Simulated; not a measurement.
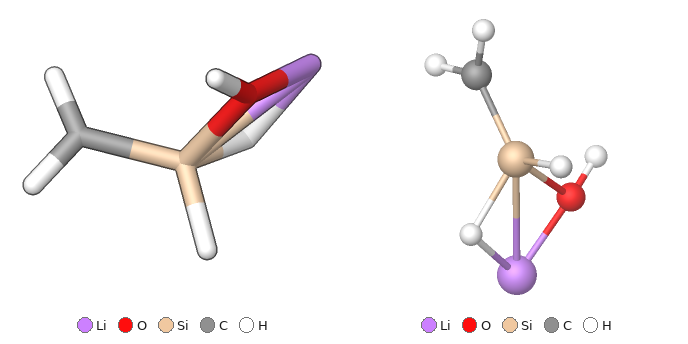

The same structure drawn twice, from different directions.

The computed structure is the end point of a PBE-D4/def2-SVP optimisation. No frequency run is at hand to confirm it as a minimum.

What is the molecular formula?

CH5LiOSi, 9 atoms: 1 carbon, 5 hydrogen, 1 lithium, 1 oxygen and 1 silicon.

What is the point group of this geometry?

C1.

The run behind this (9 atoms in its input) needed 35 s of wall time on 2 threads of Arm Neoverse V2. The host was shared, so the time is rough. The program was a development build.
